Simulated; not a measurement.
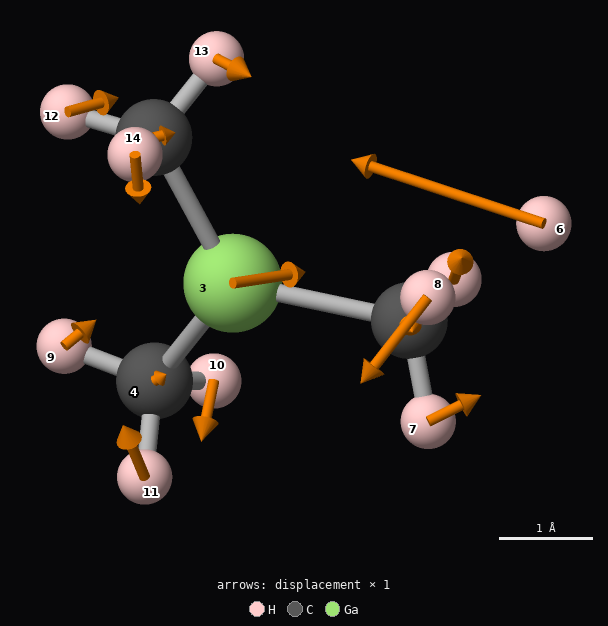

A relaxation of C3H10Ga (multiplicity 2) (started from a transition state, displaced along its imaginary mode). The starting structure is drawn; orange arrows show the displacements, at their true length. The two geometries are superimposed by the best rigid fit.

The picture is a ball-and-stick view, seen from a free direction.

The calculation used UKS PBE0-D4/def2-TZVP.

The input:
```yaml
crystal:
  periodic: [false, false, false]
  atoms:
    - {symbol: H, position_ang: [0.585945, -2.013974, -0.163192]}
    - {symbol: C, position_ang: [1.084807, -1.402718, 0.105300]}
    - {symbol: Ga, position_ang: [0.024049, 0.313209, 0.060060]}
    - {symbol: C, position_ang: [-1.075282, 0.772934, 1.638327]}
    - {symbol: C, position_ang: [-0.052697, 1.326282, -1.636385]}
    - {symbol: H, position_ang: [-0.032771, -3.156356, -0.543528]}
    - {symbol: H, position_ang: [1.477037, -1.600663, 1.134038]}
    - {symbol: H, position_ang: [2.004930, -1.315709, -0.536046]}
    - {symbol: H, position_ang: [-1.722499, 1.635804, 1.474639]}
    - {symbol: H, position_ang: [-1.702400, -0.082475, 1.908811]}
    - {symbol: H, position_ang: [-0.436714, 0.978152, 2.502391]}
    - {symbol: H, position_ang: [-0.826241, 2.095999, -1.640508]}
    - {symbol: H, position_ang: [-0.238102, 0.641935, -2.469969]}
    - {symbol: H, position_ang: [0.909939, 1.807581, -1.833835]}
basis:
  gaussian: {orbitals: def2-TZVP}
magnetization: {spin_polarized: true, initial_magnetization: 1}
hamiltonian: {xc: pbe0, dispersion: d4}
relax: {f_tol: 0.005, max_steps: 200}
```

Run as
```bash
dft run in.yaml --threads 4 --pin off --events-out ev --progress --plain --max-ram 46080MiB --backend cuda --devices 0, --max-vram 37GiB
```

**Describe the change and its energy.**

The atom that moves furthest after the best rigid fit is H6 (2.37 Å). Largest moves by element: H 2.37 Å, Ga 1.08 Å, C 0.30 Å. Some distances before and after: Ga3–H6 3.522 → 1.585 Å, Ga3–C5 1.977 → 2.536 Å, H1–C2 0.833 → 1.092 Å, C2–Ga3 2.018 → 1.981 Å. New bonds form: Ga3–H6 (3.52 → 1.58 Å). Among the angles between lasting bonds that change: H13–C5–H14 106.7° → 119.0°, H12–C5–H14 108.2° → 119.0°, H12–C5–H13 108.5° → 118.9°. Among other motions, groups turn about C2–Ga3 by about 115°, Ga3–C4 by about 30°. Over 68 accepted moves (73 points after the start) the energy falls by 270.7 kJ/mol. The largest force component goes from 15 to 0.0023 eV/Å. The line search rejected the trial steps at points 13, 44, 57, 61, 72 of the run, counted from 0. The run took about 120 s of wall time on a shared GPU.

Hardware: one NVIDIA H100 GPU, with 4 threads of AMD EPYC 7R13. The host and GPU were shared, and the program was a development build.
